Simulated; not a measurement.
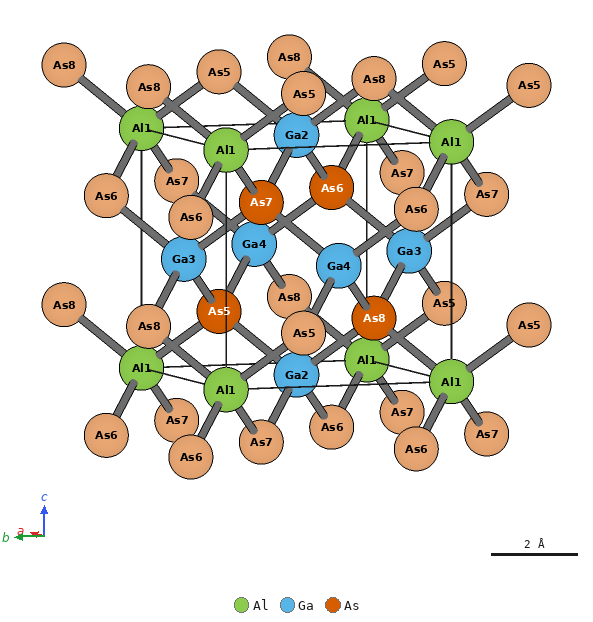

**Figure 1.** The structure as given in the input (ball-and-stick view of the cell of the calculation, seen at an oblique angle; neighbours outside the cell are drawn fainter; atoms are numbered from 1 in the order of the input). An atom can appear more than once, as a periodic image.

Run report: AlGa₃As₄, geometry relaxation (part 1 of 2)

The run: geometry relaxation of AlGa₃As₄ (P-43m, 8 atoms in the cell). Method and program: DFT PBEsol, scalar-relativistic, plane waves, PAW, no spin polarisation.

It belongs to a series of runs on one base structure; here: cell and atoms relaxed tightly for response. Figures and captions count atoms from 1; the log counts them from 0 in places.

Input:
```yaml
crystal:
  lattice:
    - [5.6627176645, 0.0, 0.0]
    - [0.0, 5.6627176645, 0.0]
    - [0.0, 0.0, 5.6627176645]
  atoms:
    - { symbol: Al, position: [0.0, 0.0, 0.0] }
    - { symbol: Ga, position: [0.5, 0.5, 0.0] }
    - { symbol: Ga, position: [0.5, 0.0, 0.5] }
    - { symbol: Ga, position: [0.0, 0.5, 0.5] }
    - { symbol: As, position: [0.7499797552, 0.7499797552, 0.2500202448] }
    - { symbol: As, position: [0.7499797552, 0.2500202448, 0.7499797552] }
    - { symbol: As, position: [0.2500202448, 0.7499797552, 0.7499797552] }
    - { symbol: As, position: [0.2500202448, 0.2500202448, 0.2500202448] }
basis:
  ecutwfc: 420
kpoints:
  mp_grid: { grid: [6, 6, 6] }
hamiltonian:
  xc: pbesol
scf:
  occupations: { method: fixed }
output:
  forces: true
  stress: true
  eigenvalues: true
relax:
  adjacent_minimum: "off"
  f_tol: 0.001
  max_steps: 60
  cell: { stress_tol: 0.01 }
```

Machine: 4 threads of Arm Neoverse V2, 24 GiB of memory available, shared host.

Command:
```bash
dft run input.yaml --threads 4 --pin off --max-ram 12288MiB --backend cpu --events-out ev --progress --plain --runs-dir out
```

Log:
```
Engine: dft, aarch64-unknown-linux-gnu
Pseudopotentials: kind: paw
Pseudopotential: Al, paw, valence charge 3, recommended cutoff 420 eV (normal), Al.paw
Pseudopotential: Ga, paw, valence charge 13, recommended cutoff 420 eV (normal), Ga.paw
Pseudopotential: As, paw, valence charge 15, recommended cutoff 420 eV (normal), As.paw
Functional definition: PBEsol
  exchange = pbesol_x
  correlation = pbesol_c
Crystal: 8 atoms, lattice volume = 181.583 Å³
Basis set: ecut = 420 eV, 3575 PW (Γ), exchange–correlation on 80×80×80 points (8 copies of the dense FFT grid, shifted against one another)
Bands: 62, of which v1, the nominal top of the filled ones, is band 51 counted from 1 (50 counted from 0)
Symmetry: 24 space group operations
Space group: P-43m (ITA 215), of the structure as read, at distance tolerance 5.7e-5 Å
k-points: 20 of 216 (time reversal used)
Non-local potential: Al, projectors of the file, l = 0: 2, l = 1: 2, l = 2: 1
Non-local potential: Ga, projectors of the file, l = 0: 2, l = 1: 2, l = 2: 3, l = 3: 1
Non-local potential: As, projectors of the file, l = 0: 2, l = 1: 2, l = 2: 3, l = 3: 1
PAW form: soft (Blöchl's): semilocal exchange-correlation on the pseudo side does not see the compensation charge
PAW frozen core: Al, regenerated for the run's functional, and the local potential with it (the file was generated under x = pbe(κ = 0.804, μ = 0.2195149727645171), c = pbe(β = 0.06672455060314922))
PAW frozen core: Ga, regenerated for the run's functional, and the local potential with it (the file was generated under x = pbe(κ = 0.804, μ = 0.2195149727645171), c = pbe(β = 0.06672455060314922))
PAW frozen core: As, regenerated for the run's functional, and the local potential with it (the file was generated under x = pbe(κ = 0.804, μ = 0.2195149727645171), c = pbe(β = 0.06672455060314922))
PAW one-centre angular grid: Al, 110 points (default); XC on 64 Gauss nodes
PAW one-centre angular grid: Ga, 590 points (default); XC on 64 Gauss nodes
PAW one-centre angular grid: As, 590 points (default); XC on 64 Gauss nodes
Initial density: superposition of atomic densities (neutral atoms: chi_scale 0, normalization atom), corrected by the library's trained network
Initial wavefunctions: pseudopotential atomic-orbital guess
Functional: x = pbesol(κ = 0.804, μ = 0.12345679012345678), c = pbesol(β = 0.046)
SCF iter   1: F=—  HF=-31009.008963 eV  |F-HF|=—  |Δ(HF+E_count)|=         —  Δρ=3.20e-3  dr2=3.04e-2  ethr=1.77e-3  ⟨swp⟩=5.0  Hψ=3893  notcnv=0  defer=156
preconditioner: auto → Resta (q_TF=auto, 2.478 Å⁻¹)  ε∞=3.5  [insulator: Δε(μ)=0.737 eV  Ē_g=13.645 eV  n_scr=32 (ndim 8)  ℏωp=21.7 eV  f_vac=0.063  ε∞_Penn≈3.5]
SCF iter   2: F=—  HF=-31008.996985 eV  |F-HF|=—  |Δ(HF+E_count)|=   1.20e-2  Δρ=1.67e-3  dr2=8.08e-3  ethr=2.98e-5  ⟨swp⟩=3.0  Hψ=2507  notcnv=0  defer=171
SCF iter   3: F=—  HF=-31008.995887 eV  |F-HF|=—  |Δ(HF+E_count)|=   1.10e-3  Δρ=5.33e-4  dr2=9.28e-4  ethr=7.92e-6  ⟨swp⟩=2.9  Hψ=1765  notcnv=0  defer=172
SCF iter   4: F=—  HF=-31008.995954 eV  |F-HF|=—  |Δ(HF+E_count)|=   6.73e-5  Δρ=1.98e-4  dr2=1.15e-4  ethr=9.09e-7  ⟨swp⟩=2.1  Hψ=2117  notcnv=0  defer=172
SCF iter   5: F=—  HF=-31008.995968 eV  |F-HF|=—  |Δ(HF+E_count)|=   1.32e-5  Δρ=1.24e-4  dr2=2.14e-5  ethr=1.13e-7  ⟨swp⟩=2.0  Hψ=1753  notcnv=0  defer=107
SCF iter   6: F=—  HF=-31008.996011 eV  |F-HF|=—  |Δ(HF+E_count)|=   4.34e-5  Δρ=2.62e-5  dr2=1.16e-6  ethr=2.10e-8  ⟨swp⟩=2.0  Hψ=1752  notcnv=0  defer=107
SCF iter   7: F=-31008.996013 eV  HF=-31008.996013 eV  |F-HF|=6.23e-8  |Δ(HF+E_count)|=   2.04e-6  Δρ=6.53e-6  dr2=5.96e-8  ethr=9.80e-11  ⟨swp⟩=9.9  Hψ=7010  notcnv=0
SCF 1 converged in 7 iterations: F = -31008.996013 eV  dr2 = 5.96e-8
  greatest PAW one-centre occupation: 0.999 electrons in one spin orbital (limit 2), on the As atom at site 5 (counted from 0), in its partial waves of l = 2
relax step   1: F+E_penalty+E_count = -31008.99601312 eV  Δ(F+E_penalty+E_count) = +0.000e0 eV  max|allowed force component| = 1.399e-3 eV/Å  Δτ_max = 0.0000 Å  P = +0.039 GPa  Ω = 181.583 Å³  (7 SCF iters, dr2 threshold 1.00e-7 eV, accepted)
Crystal: 8 atoms, lattice volume = 181.674 Å³
Initial density: handed on by an earlier stage of this run
Initial wavefunctions: those handed on with the density
iter 1 solved again at ethr=1.20e-9 eV; its pass at ethr=3.10e-3 eV (dr2=1.22e-6 eV) is discarded
SCF iter   1: F=—  HF=-31008.995985 eV  |F-HF|=—  |Δ(HF+E_count)|=         —  Δρ=2.26e-5  dr2=1.14e-6  ethr=1.20e-9  ⟨swp⟩=2.0  Hψ=4520  notcnv=0  defer=106
preconditioner: auto → Resta (q_TF=auto, 2.478 Å⁻¹)  ε∞=3.5  [insulator: Δε(μ)=0.747 eV  Ē_g=13.660 eV  n_scr=32 (ndim 8)  ℏωp=21.7 eV  f_vac=0.046  ε∞_Penn≈3.5]
SCF iter   2: F=—  HF=-31008.996010 eV  |F-HF|=—  |Δ(HF+E_count)|=   2.43e-5  Δρ=1.34e-5  dr2=4.54e-7  ethr=1.12e-9  ⟨swp⟩=1.1  Hψ=1135  notcnv=0  defer=106
SCF iter   3: F=—  HF=-31008.996010 eV  |F-HF|=—  |Δ(HF+E_count)|=   1.33e-7  Δρ=4.60e-6  dr2=3.12e-8  ethr=4.45e-10  ⟨swp⟩=2.0  Hψ=1753  notcnv=0  defer=106
SCF iter   4: F=—  HF=-31008.996010 eV  |F-HF|=—  |Δ(HF+E_count)|=   1.24e-8  Δρ=1.75e-6  dr2=5.62e-9  ethr=3.06e-11  ⟨swp⟩=2.0  Hψ=1753  notcnv=0  defer=106
SCF iter   5: F=-31008.996010 eV  HF=-31008.996010 eV  |F-HF|=3.13e-10  |Δ(HF+E_count)|=   5.27e-9  Δρ=3.70e-7  dr2=2.83e-10  ethr=3.77e-12  ⟨swp⟩=7.5  Hψ=5232  notcnv=0
SCF 2 converged in 5 iterations: F = -31008.996010 eV  dr2 = 2.83e-10
  greatest PAW one-centre occupation: 0.999 electrons in one spin orbital (limit 2), on the As atom at site 6 (counted from 0), in its partial waves of l = 2
relax step   2: F+E_penalty+E_count = -31008.99600977 eV  Δ(F+E_penalty+E_count) = +3.348e-6 eV  max|allowed force component| = 1.202e-4 eV/Å  Δτ_max = 0.0002 Å  P = +0.004 GPa  Ω = 181.674 Å³  energy of the carried Pulay correction = -1.675e-5 eV  (5 SCF iters, dr2 threshold 3.85e-9 eV, accepted)
Initial wavefunctions: pseudopotential atomic-orbital guess (no wavefunctions were taken with the density)
iter 1 solved again at ethr=1.29e-7 eV; its pass at ethr=3.10e-3 eV (dr2=1.32e-4 eV) is discarded
SCF iter   1: F=—  HF=-31008.996003 eV  |F-HF|=—  |Δ(HF+E_count)|=         —  Δρ=1.07e-6  dr2=1.65e-9  ethr=1.29e-7  ⟨swp⟩=2.5  Hψ=6419  notcnv=0  defer=173
eigensolver tolerance schedule: the retry pair's looser diagonalisation over-reported the residual by 79560.72 of it (diagonalisation noise at an unbounded share of the residual, at the tolerance the schedule requests for it); recorded, not acted on — ethr = c·dr2/N_el stays at c = 1.0e-1
preconditioner: auto → Resta (q_TF=auto, 2.478 Å⁻¹)  ε∞=3.5  [insulator: Δε(μ)=0.747 eV  Ē_g=13.664 eV  n_scr=32 (ndim 8)  ℏωp=21.7 eV  f_vac=0.046  ε∞_Penn≈3.5]
SCF iter   2: F=—  HF=-31008.996026 eV  |F-HF|=—  |Δ(HF+E_count)|=   2.32e-5  Δρ=1.08e-6  dr2=1.10e-9  ethr=1.62e-12  ⟨swp⟩=3.2  Hψ=3095  notcnv=0  defer=146
SCF iter   3: F=—  HF=-31008.996026 eV  |F-HF|=—  |Δ(HF+E_count)|=  2.73e-10  Δρ=6.95e-7  dr2=4.47e-10  ethr=1.08e-12  ⟨swp⟩=2.0  Hψ=1433  notcnv=0  defer=146
SCF iter   4: F=—  HF=-31008.996026 eV  |F-HF|=—  |Δ(HF+E_count)|=  1.35e-10  Δρ=2.16e-7  dr2=5.65e-11  ethr=1.00e-12  ⟨swp⟩=1.5  Hψ=1156  notcnv=0  defer=146
SCF iter   5: F=—  HF=-31008.996026 eV  |F-HF|=—  |Δ(HF+E_count)|=  3.27e-11  Δρ=1.22e-7  dr2=1.74e-11  ethr=1.00e-12  ⟨swp⟩=1.0  Hψ=1133  notcnv=0  defer=146
SCF iter   6: F=—  HF=-31008.996026 eV  |F-HF|=—  |Δ(HF+E_count)|=    0.00e0  Δρ=1.00e-7  dr2=1.16e-11  ethr=1.00e-12  ⟨swp⟩=1.0  Hψ=1133  notcnv=0  defer=146
SCF iter   7: F=-31008.996026 eV  HF=-31008.996026 eV  |F-HF|=0.00e0  |Δ(HF+E_count)|=  3.64e-12  Δρ=3.94e-8  dr2=1.93e-12  ethr=1.00e-12  ⟨swp⟩=11.0  Hψ=6981  notcnv=0
SCF 3 converged in 7 iterations: F = -31008.996026 eV  dr2 = 1.93e-12
  greatest PAW one-centre occupation: 0.999 electrons in one spin orbital (limit 2), on the As atom at site 4 (counted from 0), in its partial waves of l = 2
relax step   3: F+E_penalty+E_count = -31008.99602622 eV  Δ(F+E_penalty+E_count) = -1.644e-5 eV  max|allowed force component| = 1.197e-4 eV/Å  Δτ_max = 0.0000 Å  P = +0.004 GPa  Ω = 181.674 Å³  stress off target by 4.48e-3 GPa  SCF on the basis re-selected at this cell (its energy is not comparable with the rows above)  (7 SCF iters)
```

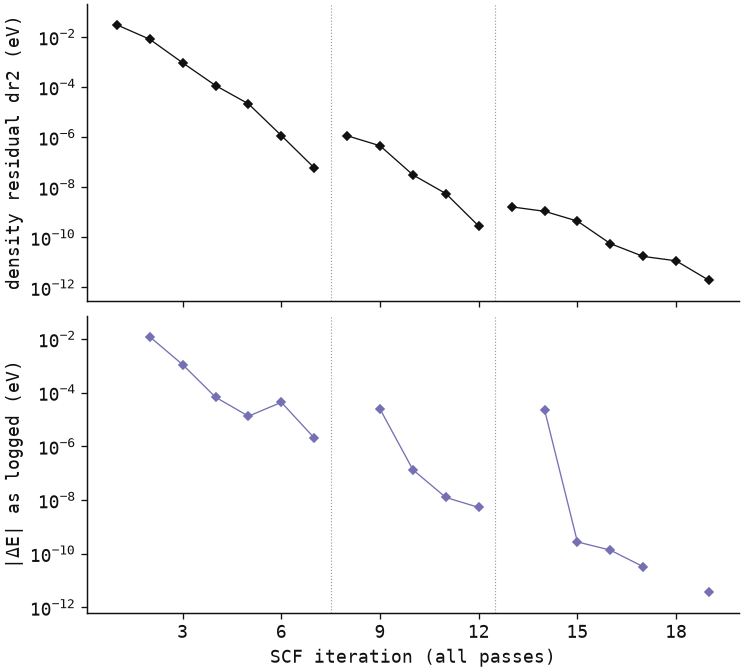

**Figure 2.** Convergence of the self-consistent field: density residual dr2 and size of the energy change against the SCF iteration. The dotted lines part the SCF passes of the relaxation: geometry steps, rejected trials and re-solves on a re-selected basis. The passes take 7, 5 and 7 iterations.

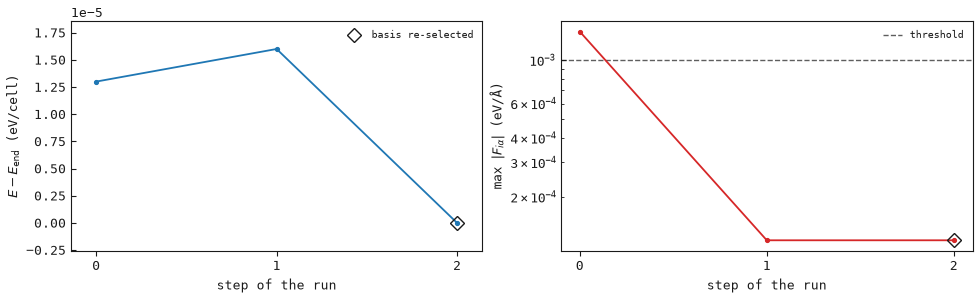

**Figure 3.** Progress of the relaxation, step by step (the first geometry is step 0 here and step 1 in the log). No atom moves by more than 0.005 Å. The cell doesn't change. The space group stays P-43m (No. 215). Over 1 geometry step the energy rises by next to nothing (0.0 meV per cell of the calculation). Largest force component: 0.0014 eV/Å at the start, 0.00012 eV/Å at the end. The pressure goes from 0.04 to 0.00 GPa. A last SCF at the same geometry on a re-selected plane-wave basis shifts the energy by next to nothing (0.0 meV per cell of the calculation).

```
basis re-selected at this cell: Δ(F+E_penalty+E_count) = -1.644e-5 eV, ΔP = +0.000 GPa vs the last step (what re-selecting the basis moved, of the pressure what is left beyond the Pulay correction that the steps carried, after the strain that the cell walked since its last selection, with what the two solves' SCF thresholds leave and, on support functions, any second-order correction that the steps lacked; it is no measure of the basis error at this ecutwfc). This SCF's stress stands 4.48e-3 GPa from its target on what of the cell is left free (relax.cell.stress_tol is 1.00e-2 GPa) and its largest allowed force component is 1.20e-4 eV/Å (relax.f_tol is 1.00e-3 eV/Å): within both
SCF converged after 7 iterations
Free energy (F): -31008.996026 eV
Harris-Foulkes:  -31008.996026 eV  (|F-HF|=0.00e0)
Internal energy: -31008.996026 eV  (E = F + TS)
E sigma→0 (E₀):  -31008.996026 eV
Fermi energy:    7.532781 eV
```

The PBEsol cell relaxation behind this (8 atoms in its input) took 17 s of wall time on 4 threads of Arm Neoverse V2. The machine was shared, and the program was a development build.
